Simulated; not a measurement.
# Na3Rh: one candidate structure

Aim: relax Na3Rh from this start, Cu3Au (L1_2) type (Pm-3m, No. 221), and see where it ends.

Method: DFT PBE, scalar-relativistic, plane waves, PAW.

## 1. Starting point

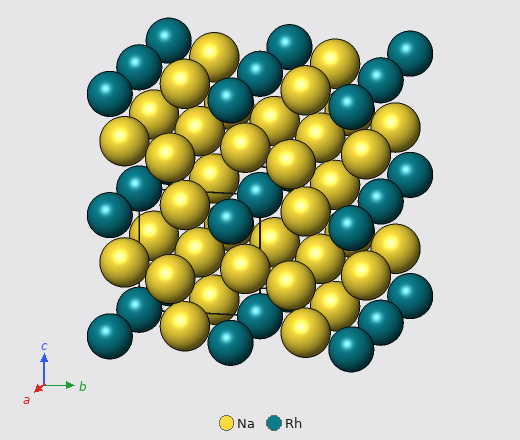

The starting structure, seen slightly off an axis (sodium yellow, rhodium blue). 2×2×2 cells are drawn. Atoms on the faces are drawn again on the opposite ones.

Structure file:

```
CELL_PARAMETERS angstrom
4.18461 0.00000 0.00000
0.00000 4.18461 0.00000
0.00000 0.00000 4.18461
ATOMIC_POSITIONS crystal
Na 0.00000 0.50000 0.50000
Na 0.50000 0.00000 0.50000
Na 0.50000 0.50000 0.00000
Rh 0.00000 0.00000 0.00000
```

This is candidate A: Cu3Au (L1_2) type (Pm-3m, No. 221).

## 2. Probe: one point at the start (candidate A)

File input.yaml:

```yaml
crystal:
  lattice:
    - [4.1846053971, 0.0, 0.0]
    - [0.0, 4.1846053971, 0.0]
    - [0.0, 0.0, 4.1846053971]
  atoms:
    - { symbol: Na, position: [0.0, 0.5, 0.5] }
    - { symbol: Na, position: [0.5, 0.0, 0.5] }
    - { symbol: Na, position: [0.5, 0.5, 0.0] }
    - { symbol: Rh, position: [0.0, 0.0, 0.0] }
basis:
  ecutwfc: 420
kpoints:
  mp_grid: { grid: [4, 4, 4] }
hamiltonian:
  xc: pbe
scf:
  occupations: { method: gaussian, width: 0.1 }
  lower_state_search: "off"
output:
  forces: true
  stress: true
  eigenvalues: true
```

Command:

```bash
$ dft run input.yaml --threads 1 --pin off --max-ram 2560MiB --backend cpu --events-out ev --progress --plain --runs-dir out
```

The log of the run, shortened:

```text
Warning: RAYON_NUM_THREADS=1 ignored (pool sized by the plan → 1); use --threads N
[...]
Pseudopotentials: kind: paw
Pseudopotential: Na, paw, valence charge 9, recommended cutoff 420 eV (normal), Na.paw
Pseudopotential: Rh, paw, valence charge 17, recommended cutoff 420 eV (normal), Rh.paw
Functional definition: PBE
[...]
Crystal: 4 atoms, lattice volume = 73.276 Å³
Basis set: ecut = 420 eV, 1365 PW (Γ), exchange–correlation on 60×60×60 points (8 copies of the dense FFT grid, shifted against one another)
Bands: 27, of which v1, the nominal top of the filled ones, is band 22 counted from 1 (21 counted from 0)
Symmetry: 48 space group operations
Space group: Pm-3m (ITA 221), of the structure as read, at distance tolerance 4.2e-5 Å
[...]
SCF converged after 8 iterations
Free energy (F): -10860.159183 eV
[...]
E sigma→0 (E₀):  -10860.147990 eV
Entropy (-TS):   -0.022386 eV (-5.596 meV/atom)
Fermi energy:    7.711506 eV
[...]
--- Forces (eV/Å), atoms counted from 1 ---
  atom   1  Na     0.00000000     0.00000000    -0.00000000
  atom   2  Na     0.00000000    -0.00000000     0.00000000
  atom   3  Na    -0.00000000     0.00000000     0.00000000
  atom   4  Rh    -0.00000000     0.00000000     0.00000000
[...]
--- Stress (GPa, compression-positive) ---
        7.721470       0.000000       0.000000
        0.000000       7.721470       0.000000
        0.000000       0.000000       7.721470
  P = ⅓ Tr σ = 7.7215 GPa (77.215 kbar)
--- Band table (eV; the first three rows and the last of 10) ---
[... band rows left out ...]
[...]
```

Wall time 1.6 s (1 thread of Arm Neoverse V1, shared host); peak memory 0.29 GiB.

Read-out: pressure 7.7 GPa, largest force 0.00 eV/Å, gap on this mesh none (metal). With stress or forces this large, a rough relaxation on a coarse mesh goes ahead of the careful one.

## 3. Coarse relaxation (candidate A)

input.yaml: that of step 2 with these lines changed.

```diff
@@ -23 +23,6 @@
   eigenvalues: true
+relax:
+  adjacent_minimum: "off"
+  f_tol: 0.04
+  max_steps: 70
+  cell: { stress_tol: 0.4 }
```

Command:

```bash
$ dft run input.yaml --threads 1 --pin off --max-ram 2560MiB --backend cpu --events-out ev --progress --plain --runs-dir out
```

The log of the run:

```text
Warning: RAYON_NUM_THREADS=1 ignored (pool sized by the plan → 1); use --threads N
Engine: dft, aarch64-unknown-linux-gnu
[... 4 set-up lines as earlier in the session ...]
  parameter kappa = 0.804
  parameter beta = 0.06672455060314922
  exchange = pbe_x(kappa = kappa, mu = beta*pi^2/3)
  correlation = pbe_c(beta = beta)
Crystal: 4 atoms, lattice volume = 73.276 Å³
Basis set: ecut = 420 eV, 1365 PW (Γ), exchange–correlation on 60×60×60 points (8 copies of the dense FFT grid, shifted against one another)
Bands: 27, of which v1, the nominal top of the filled ones, is band 22 counted from 1 (21 counted from 0)
[... 2 set-up lines as earlier in the session ...]
k-points: 10 of 64
Non-local potential: Na, projectors of the file, l = 0: 3, l = 1: 2, l = 2: 1
Non-local potential: Rh, projectors of the file, l = 0: 3, l = 1: 2, l = 2: 2, l = 3: 1
PAW form: soft (Blöchl's): semilocal exchange-correlation on the pseudo side does not see the compensation charge
PAW one-centre angular grid: Na, 110 points (default); XC on 64 Gauss nodes
PAW one-centre angular grid: Rh, 590 points (default); XC on 64 Gauss nodes
Initial density: superposition of atomic densities (neutral atoms: chi_scale 0, normalization atom), corrected by the library's trained network
Initial wavefunctions: pseudopotential atomic-orbital guess
Functional: x = pbe(κ = 0.804, μ = 0.2195149727645171), c = pbe(β = 0.06672455060314922)
SCF iter   1: F=—  HF=-10860.172533 eV  |F-HF|=—  |Δ(HF+E_count)|=         —  Δρ=1.81e-2  dr2=1.15e-1  ethr=1.77e-3  ⟨swp⟩=5.6  Hψ=1011  notcnv=0
preconditioner: auto → Resta (q_TF=auto, 2.506 Å⁻¹)  ε∞=9.9  [insulator: Δε(μ)=0.203 eV  Ē_g=5.031 eV  σ=0.100 eV  W_gap=0.72  n_scr=18 (ndim 8)  ℏωp=15.0 eV  f_vac=0.000  D(μ)=3.30/eV (n_scr^D=26)  ε∞_Penn≈9.9]
SCF iter   2: F=—  HF=-10860.161960 eV  |F-HF|=—  |Δ(HF+E_count)|=   1.06e-2  Δρ=8.39e-3  dr2=2.14e-2  ethr=2.62e-4  ⟨swp⟩=1.1  Hψ=351  notcnv=0
SCF iter   3: F=—  HF=-10860.159220 eV  |F-HF|=—  |Δ(HF+E_count)|=   2.74e-3  Δρ=4.94e-4  dr2=1.41e-4  ethr=4.85e-5  ⟨swp⟩=1.8  Hψ=280  notcnv=0
SCF iter   4: F=—  HF=-10860.159305 eV  |F-HF|=—  |Δ(HF+E_count)|=   8.53e-5  Δρ=1.72e-4  dr2=2.26e-5  ethr=3.21e-7  ⟨swp⟩=2.0  Hψ=480  notcnv=0
SCF iter   5: F=—  HF=-10860.159183 eV  |F-HF|=—  |Δ(HF+E_count)|=   1.21e-4  Δρ=7.91e-5  dr2=5.69e-6  ethr=5.15e-8  ⟨swp⟩=2.1  Hψ=336  notcnv=0
SCF iter   6: F=—  HF=-10860.159183 eV  |F-HF|=—  |Δ(HF+E_count)|=   7.62e-7  Δρ=3.06e-5  dr2=4.77e-7  ethr=1.29e-8  ⟨swp⟩=2.1  Hψ=399  notcnv=0
SCF iter   7: F=—  HF=-10860.159183 eV  |F-HF|=—  |Δ(HF+E_count)|=   5.57e-8  Δρ=1.21e-5  dr2=1.63e-7  ethr=2.27e-10  ⟨swp⟩=6.5  Hψ=1071  notcnv=0
SCF iter   8: F=-10860.159183 eV  HF=-10860.159183 eV  |F-HF|=4.44e-10  |Δ(HF+E_count)|=   1.61e-8  Δρ=5.17e-6  dr2=3.58e-9  ethr=2.27e-10  ⟨swp⟩=3.7  Hψ=777  notcnv=0
SCF 1 converged in 8 iterations: F = -10860.159183 eV  dr2 = 3.58e-9
relax step   1: F+E_penalty+E_count = -10860.15918266 eV  Δ(F+E_penalty+E_count) = +0.000e0 eV  max|allowed force component| = 3.727e-29 eV/Å  Δτ_max = 0.0000 Å  P = +7.721 GPa  Ω = 73.276 Å³  (8 SCF iters, dr2 threshold 1.00e-7 eV, accepted)
Crystal: 4 atoms, lattice volume = 84.264 Å³
Basis set: ecut = 420 eV, 1647 PW (Γ), exchange–correlation on 60×60×60 points (8 copies of the dense FFT grid, shifted against one another)
Initial density: handed on by an earlier stage of this run
Initial wavefunctions: those handed on with the density
iter 1 solved again at ethr=1.07e-3 eV; its pass at ethr=3.10e-3 eV (dr2=4.70e-1 eV) is discarded
SCF iter   1: F=—  HF=-10860.527597 eV  |F-HF|=—  |Δ(HF+E_count)|=         —  Δρ=1.78e-2  dr2=4.86e-1  ethr=1.07e-3  ⟨swp⟩=1.0  Hψ=1345  notcnv=0
preconditioner: auto → Resta (q_TF=auto, 2.448 Å⁻¹)  ε∞=10.2  [insulator: Δε(μ)=0.263 eV  Ē_g=4.618 eV  σ=0.100 eV  W_gap=0.74  n_scr=18 (ndim 8)  ℏωp=14.0 eV  f_vac=0.000  D(μ)=3.11/eV (n_scr^D=26)  ε∞_Penn≈10.2]
SCF iter   2: F=—  HF=-10860.475776 eV  |F-HF|=—  |Δ(HF+E_count)|=   5.18e-2  Δρ=6.80e-3  dr2=8.25e-2  ethr=1.07e-3  ⟨swp⟩=2.0  Hψ=318  notcnv=0
SCF iter   3: F=—  HF=-10860.467836 eV  |F-HF|=—  |Δ(HF+E_count)|=   7.94e-3  Δρ=1.87e-3  dr2=1.46e-3  ethr=1.88e-4  ⟨swp⟩=1.5  Hψ=323  notcnv=0
SCF iter   4: F=—  HF=-10860.467792 eV  |F-HF|=—  |Δ(HF+E_count)|=   4.40e-5  Δρ=7.27e-4  dr2=6.73e-4  ethr=3.33e-6  ⟨swp⟩=2.0  Hψ=453  notcnv=0
SCF iter   5: F=—  HF=-10860.467722 eV  |F-HF|=—  |Δ(HF+E_count)|=   6.94e-5  Δρ=1.58e-4  dr2=3.88e-5  ethr=1.53e-6  ⟨swp⟩=1.6  Hψ=278  notcnv=0
SCF iter   6: F=—  HF=-10860.467726 eV  |F-HF|=—  |Δ(HF+E_count)|=   3.95e-6  Δρ=1.60e-4  dr2=3.18e-5  ethr=8.82e-8  ⟨swp⟩=2.0  Hψ=411  notcnv=0
SCF iter   7: F=—  HF=-10860.467723 eV  |F-HF|=—  |Δ(HF+E_count)|=   2.97e-6  Δρ=6.00e-5  dr2=5.58e-6  ethr=7.23e-8  ⟨swp⟩=1.0  Hψ=266  notcnv=0
SCF iter   8: F=-10860.467723 eV  HF=-10860.467723 eV  |F-HF|=4.11e-8  |Δ(HF+E_count)|=   5.74e-7  Δρ=9.15e-6  dr2=7.14e-8  ethr=9.09e-10  ⟨swp⟩=4.6  Hψ=1062  notcnv=0
SCF 2 converged in 8 iterations: F = -10860.467723 eV  dr2 = 7.14e-8
relax step   2: F+E_penalty+E_count = -10860.46772262 eV  Δ(F+E_penalty+E_count) = -3.085e-1 eV  max|allowed force component| = 1.959e-29 eV/Å  Δτ_max = 0.0000 Å  P = +1.930 GPa  Ω = 84.264 Å³  energy of the carried Pulay correction = -1.214e-3 eV  (8 SCF iters, dr2 threshold 4.00e-7 eV, accepted)
Crystal: 4 atoms, lattice volume = 88.689 Å³
Basis set: ecut = 420 eV, 1743 PW (Γ), exchange–correlation on 60×60×60 points (8 copies of the dense FFT grid, shifted against one another)
iter 1 solved again at ethr=2.08e-4 eV; its pass at ethr=3.10e-3 eV (dr2=9.16e-2 eV) is discarded
SCF iter   1: F=—  HF=-10860.509193 eV  |F-HF|=—  |Δ(HF+E_count)|=         —  Δρ=7.54e-3  dr2=9.36e-2  ethr=2.08e-4  ⟨swp⟩=1.0  Hψ=1292  notcnv=0
preconditioner: auto → Resta (q_TF=auto, 2.427 Å⁻¹)  ε∞=10.9  [insulator: Δε(μ)=0.175 eV  Ē_g=4.335 eV  σ=0.100 eV  W_gap=0.71  n_scr=18 (ndim 8)  ℏωp=13.7 eV  f_vac=0.000  D(μ)=3.76/eV (n_scr^D=26)  ε∞_Penn≈10.9]
SCF iter   2: F=—  HF=-10860.500577 eV  |F-HF|=—  |Δ(HF+E_count)|=   8.62e-3  Δρ=2.94e-3  dr2=1.71e-2  ethr=2.08e-4  ⟨swp⟩=1.2  Hψ=273  notcnv=0
SCF iter   3: F=—  HF=-10860.498903 eV  |F-HF|=—  |Δ(HF+E_count)|=   1.67e-3  Δρ=7.15e-4  dr2=2.46e-4  ethr=3.89e-5  ⟨swp⟩=2.0  Hψ=293  notcnv=0
SCF iter   4: F=—  HF=-10860.498990 eV  |F-HF|=—  |Δ(HF+E_count)|=   8.69e-5  Δρ=2.09e-4  dr2=5.30e-5  ethr=5.60e-7  ⟨swp⟩=2.0  Hψ=449  notcnv=0
SCF iter   5: F=—  HF=-10860.498986 eV  |F-HF|=—  |Δ(HF+E_count)|=   4.27e-6  Δρ=5.67e-5  dr2=5.32e-6  ethr=1.20e-7  ⟨swp⟩=2.3  Hψ=410  notcnv=0
SCF iter   6: F=—  HF=-10860.498986 eV  |F-HF|=—  |Δ(HF+E_count)|=   4.02e-8  Δρ=4.28e-5  dr2=2.91e-6  ethr=1.21e-8  ⟨swp⟩=2.0  Hψ=360  notcnv=0
SCF iter   7: F=-10860.498985 eV  HF=-10860.498985 eV  |F-HF|=1.37e-8  |Δ(HF+E_count)|=   2.73e-7  Δρ=7.42e-6  dr2=4.58e-8  ethr=9.09e-10  ⟨swp⟩=2.8  Hψ=851  notcnv=0
SCF 3 converged in 7 iterations: F = -10860.498985 eV  dr2 = 4.58e-8
relax step   3: F+E_penalty+E_count = -10860.49898526 eV  Δ(F+E_penalty+E_count) = -3.126e-2 eV  max|allowed force component| = 1.320e-29 eV/Å  Δτ_max = 0.0000 Å  P = +0.419 GPa  Ω = 88.689 Å³  energy of the carried Pulay correction = -1.657e-3 eV  (7 SCF iters, dr2 threshold 4.00e-7 eV, accepted)
Crystal: 4 atoms, lattice volume = 90.000 Å³
Basis set: ecut = 420 eV, 1791 PW (Γ), exchange–correlation on 60×60×60 points (8 copies of the dense FFT grid, shifted against one another)
iter 1 solved again at ethr=1.83e-5 eV; its pass at ethr=3.10e-3 eV (dr2=8.06e-3 eV) is discarded
SCF iter   1: F=—  HF=-10860.501442 eV  |F-HF|=—  |Δ(HF+E_count)|=         —  Δρ=2.29e-3  dr2=8.72e-3  ethr=1.83e-5  ⟨swp⟩=1.0  Hψ=1274  notcnv=0
preconditioner: auto → Resta (q_TF=auto, 2.422 Å⁻¹)  ε∞=11.3  [insulator: Δε(μ)=0.135 eV  Ē_g=4.235 eV  σ=0.100 eV  W_gap=0.63  n_scr=18 (ndim 8)  ℏωp=13.6 eV  f_vac=0.000  D(μ)=4.57/eV (n_scr^D=32)  ε∞_Penn≈11.3]
SCF iter   2: F=—  HF=-10860.500705 eV  |F-HF|=—  |Δ(HF+E_count)|=   7.38e-4  Δρ=9.17e-4  dr2=1.70e-3  ethr=1.83e-5  ⟨swp⟩=1.1  Hψ=272  notcnv=0
SCF iter   3: F=—  HF=-10860.500537 eV  |F-HF|=—  |Δ(HF+E_count)|=   1.68e-4  Δρ=2.06e-4  dr2=2.79e-5  ethr=3.85e-6  ⟨swp⟩=1.9  Hψ=286  notcnv=0
SCF iter   4: F=—  HF=-10860.500669 eV  |F-HF|=—  |Δ(HF+E_count)|=   1.32e-4  Δρ=4.24e-5  dr2=1.63e-6  ethr=6.33e-8  ⟨swp⟩=2.6  Hψ=438  notcnv=0
iter 5 did not close the SCF: its close was put off for the readings that it lacked (scf_convergence_deferred on its scf_iter line)
SCF iter   5: F=-10860.500669 eV  HF=-10860.500669 eV  |F-HF|=1.06e-7  |Δ(HF+E_count)|=   2.99e-8  Δρ=1.59e-5  dr2=3.92e-7  ethr=3.70e-9  ⟨swp⟩=2.0  Hψ=423  notcnv=0
SCF iter   6: F=-10860.500669 eV  HF=-10860.500669 eV  |F-HF|=6.49e-8  |Δ(HF+E_count)|=   2.31e-8  Δρ=6.73e-6  dr2=1.02e-7  ethr=8.92e-10  ⟨swp⟩=2.4  Hψ=902  notcnv=0
SCF 4 converged in 6 iterations: F = -10860.500669 eV  dr2 = 1.02e-7
relax step   4: F+E_penalty+E_count = -10860.50066871 eV  Δ(F+E_penalty+E_count) = -1.683e-3 eV  max|allowed force component| = 2.015e-29 eV/Å  Δτ_max = 0.0000 Å  P = +0.027 GPa  Ω = 90.000 Å³  energy of the carried Pulay correction = -1.783e-3 eV  (6 SCF iters, dr2 threshold 4.00e-7 eV, accepted)
Initial wavefunctions: pseudopotential atomic-orbital guess (no wavefunctions were taken with the density)
iter 1 solved again at ethr=3.45e-7 eV; its pass at ethr=3.10e-3 eV (dr2=1.52e-4 eV) is discarded
SCF iter   1: F=—  HF=-10860.488947 eV  |F-HF|=—  |Δ(HF+E_count)|=         —  Δρ=1.36e-3  dr2=1.02e-4  ethr=3.45e-7  ⟨swp⟩=3.0  Hψ=1658  notcnv=0
preconditioner: auto → Resta (q_TF=auto, 2.422 Å⁻¹)  ε∞=11.3  [insulator: Δε(μ)=0.121 eV  Ē_g=4.216 eV  σ=0.100 eV  W_gap=0.59  n_scr=18 (ndim 8)  ℏωp=13.6 eV  f_vac=0.000  D(μ)=4.94/eV (n_scr^D=56)  ε∞_Penn≈11.3]
SCF iter   2: F=—  HF=-10860.500959 eV  |F-HF|=—  |Δ(HF+E_count)|=   1.20e-2  Δρ=6.82e-4  dr2=2.00e-5  ethr=2.33e-7  ⟨swp⟩=2.3  Hψ=365  notcnv=0
SCF iter   3: F=—  HF=-10860.504255 eV  |F-HF|=—  |Δ(HF+E_count)|=   3.30e-3  Δρ=2.94e-4  dr2=7.46e-6  ethr=4.55e-8  ⟨swp⟩=2.3  Hψ=350  notcnv=0
SCF iter   4: F=—  HF=-10860.504900 eV  |F-HF|=—  |Δ(HF+E_count)|=   6.45e-4  Δρ=1.21e-5  dr2=6.02e-8  ethr=1.69e-8  ⟨swp⟩=2.4  Hψ=377  notcnv=0
SCF iter   5: F=—  HF=-10860.504901 eV  |F-HF|=—  |Δ(HF+E_count)|=   9.97e-7  Δρ=4.19e-6  dr2=1.55e-8  ethr=1.37e-10  ⟨swp⟩=2.0  Hψ=450  notcnv=0
SCF iter   6: F=—  HF=-10860.504901 eV  |F-HF|=—  |Δ(HF+E_count)|=   2.72e-8  Δρ=1.24e-6  dr2=2.65e-9  ethr=3.52e-11  ⟨swp⟩=2.0  Hψ=343  notcnv=0
SCF iter   7: F=-10860.504901 eV  HF=-10860.504901 eV  |F-HF|=1.42e-10  |Δ(HF+E_count)|=  2.31e-10  Δρ=3.76e-7  dr2=2.15e-10  ethr=5.82e-12  ⟨swp⟩=3.2  Hψ=753  notcnv=0
SCF 5 converged in 7 iterations: F = -10860.504901 eV  dr2 = 2.15e-10
relax step   5: F+E_penalty+E_count = -10860.50490058 eV  Δ(F+E_penalty+E_count) = -4.232e-3 eV  max|allowed force component| = 1.173e-29 eV/Å  Δτ_max = 0.0000 Å  P = +0.155 GPa  Ω = 90.000 Å³  stress off target by 1.55e-1 GPa  SCF on the basis re-selected at this cell (its energy is not comparable with the rows above)  (7 SCF iters)
basis re-selected at this cell: Δ(F+E_penalty+E_count) = -4.232e-3 eV, ΔP = +0.128 GPa vs the last step (what re-selecting the basis moved, of the pressure what is left beyond the Pulay correction that the steps carried, after the strain that the cell walked since its last selection, with what the two solves' SCF thresholds leave and, on support functions, any second-order correction that the steps lacked; it is no measure of the basis error at this ecutwfc). This SCF's stress stands 1.55e-1 GPa from its target on what of the cell is left free (relax.cell.stress_tol is 4.00e-1 GPa) and its largest allowed force component is 1.17e-29 eV/Å (relax.f_tol is 4.00e-2 eV/Å): within both
SCF converged after 7 iterations
Free energy (F): -10860.504901 eV
Harris-Foulkes:  -10860.504901 eV  (|F-HF|=1.42e-10)
Internal energy: -10860.479991 eV  (E = F + TS)
E sigma→0 (E₀):  -10860.492446 eV
Entropy (-TS):   -0.024910 eV (-6.227 meV/atom)
Fermi energy:    5.657121 eV
--- Per-component energies (eV) ---
  E_band       = -926.965629
  E_kinetic    = 939.052582
  E_local      = -6351.017674  (includes V_loc(G=0)·N_el)
  E_nonlocal   = 707.209722
  E_hartree    = 2299.529370
  E_xc         = -336.886000
  E_vxc        = -425.991847  (∫ρ·V_xc dr)
  E_paw        = -4379.319513  (= ΣΔE_a)
  E_vpaw       = -395.278580  (= ΣTr[D̂ρ^β])
  E_aug_tail   = 0.000829  (compensation charges beyond the density's cutoff)
  E_ewald      = -3739.049308
  E_smearing   = -0.024910  (= −TS)
  E_closure    = -0.000000  (closes the sum)
  Σ components = -10860.504901   (vs F -10860.504901, Δ=0.00e0)
--- Forces (eV/Å), atoms counted from 1 ---
  atom   1  Na    -0.00000000    -0.00000000     0.00000000
  atom   2  Na    -0.00000000     0.00000000     0.00000000
  atom   3  Na    -0.00000000     0.00000000     0.00000000
  atom   4  Rh    -0.00000000    -0.00000000    -0.00000000
  max |Σ_I F_I| component: 1.90e-29 eV/Å
--- Stress (GPa, compression-positive) ---
        0.155232      -0.000000      -0.000000
       -0.000000       0.155232      -0.000000
       -0.000000      -0.000000       0.155232
  P = ⅓ Tr σ = 0.1552 GPa (1.552 kbar)
--- Band table (eV; the first three rows and the last of 10) ---
  k-point 0: bands = ["-70.8160", "-46.4625", "-46.4447", "-46.4447", "-38.7702", "-38.7702", "-38.7702", "-18.4791", "-18.4791", "-18.4791", "-18.3351", "-18.3351", "-18.3351", "-18.3279", "-18.3279", "-18.3279", "1.7323", "4.6811", "4.6811", "5.2440", "5.2440", "5.2440", "8.7675", "8.9714", "8.9714", "8.9714", "12.0893"]
  k-point 1: bands = ["-70.8160", "-46.4602", "-46.4470", "-46.4447", "-38.7704", "-38.7702", "-38.7702", "-18.4724", "-18.4724", "-18.4680", "-18.3430", "-18.3395", "-18.3395", "-18.3365", "-18.3304", "-18.3304", "2.2298", "4.7166", "4.7311", "5.1435", "5.1435", "5.2602", "6.5577", "9.4950", "9.4950", "9.8947", "12.3842"]
  k-point 2: bands = ["-70.8160", "-46.4566", "-46.4506", "-46.4447", "-38.7707", "-38.7701", "-38.7701", "-18.4649", "-18.4649", "-18.4534", "-18.3616", "-18.3461", "-18.3461", "-18.3379", "-18.3313", "-18.3313", "3.3259", "3.9755", "4.7819", "5.0526", "5.0526", "5.2766", "5.5914", "10.1095", "10.4301", "10.4301", "11.7798"]
  k-point 9: bands = ["-70.8159", "-46.4506", "-46.4506", "-46.4506", "-38.7707", "-38.7707", "-38.7707", "-18.5606", "-18.4012", "-18.4012", "-18.4012", "-18.3984", "-18.3984", "-18.2957", "-18.2957", "-18.2957", "4.6329", "4.6329", "4.6329", "5.5046", "5.5046", "6.7378", "7.0213", "7.2424", "7.2424", "7.2424", "9.8371"]
--- Relaxed structure (4 steps of the walk, 4 accepted, 1 SCFs on fresh bases) ---
  F+E_penalty+E_count = -10860.50490058 eV   max|allowed force component| = 1.173e-29 eV/Å   (the final SCF, on the basis selected at the relaxed cell)
  cell:  # Å, volume = 89.9995 Å³
    - [4.481397276164937, -1.0833355937178202e-33, 8.987673073807101e-34]
    - [-1.3401262529694516e-33, 4.481397276164937, 1.2839532962581572e-34]
    - [6.419766481290786e-34, 1.2839532962581572e-34, 4.481397276164938]
  atoms:
    - { symbol: Na, position: [-7.862462548880359e-35, 0.5, 0.5] }
    - { symbol: Na, position: [0.5, 1.797819180390946e-35, 0.5] }
    - { symbol: Na, position: [0.5, 0.5, 4.794184481045844e-36] }
    - { symbol: Rh, position: [-3.6435802055882383e-35, 2.0854702492479257e-35, 9.588368961896342e-37] }
```

It took 8.1 s on 1 thread of Arm Neoverse V1, shared host; peak memory 0.31 GiB.

Step by step:

```csv
step,E - E(step 1) (eV/cell),largest force component (eV/Å),pressure (GPa),volume (Å³)
1,0.0000,0.0000,7.72,73.28
2,-0.3085,0.0000,1.93,84.26
3,-0.3398,0.0000,0.42,88.69
4,-0.3415,0.0000,0.03,90.00
5,-0.3457,0.0000,0.16,90.00
```

Step 1 is the start. Step 5 repeats the geometry before it on a plane-wave basis chosen anew for that cell, so its energy need not be comparable with the rows above.

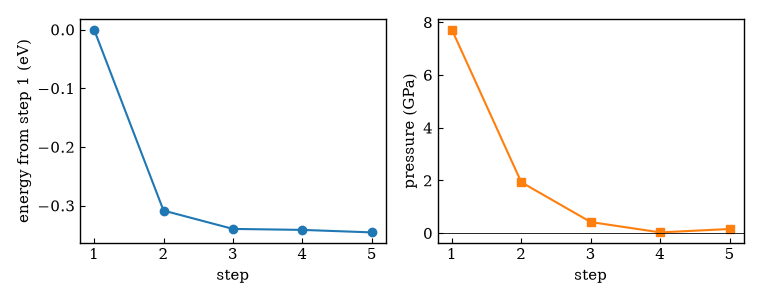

Energy and pressure along the relaxation.

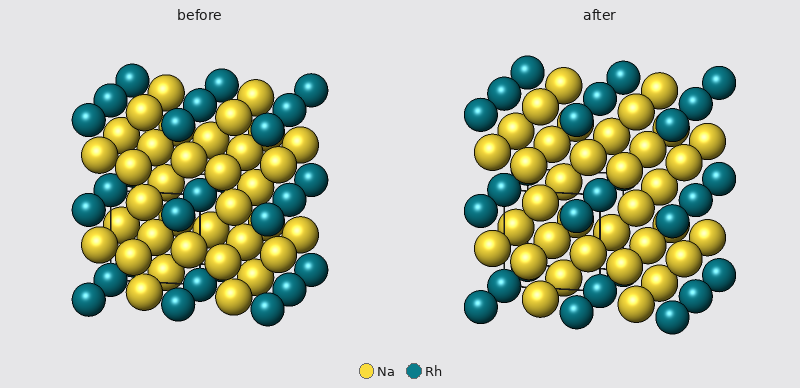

The structure before (left) and after (right) the relaxation, drawn at the same scale.

|  | before | after | change |
| --- | --- | --- | --- |
| a (Å) | 4.185 | 4.481 | +7.1 % |
| b (Å) | 4.185 | 4.481 | +7.1 % |
| c (Å) | 4.185 | 4.481 | +7.1 % |
| volume (Å³/atom) | 18.32 | 22.50 | +22.8 % |
| shortest distance (Å) | 2.959 | 3.169 | +7.1 % |
| space group (0.01 Å) | Pm-3m | Pm-3m | same |

The run keeps the 48 symmetry operations of the start, so it could not have lowered the symmetry.

[end of part 1 of 4]
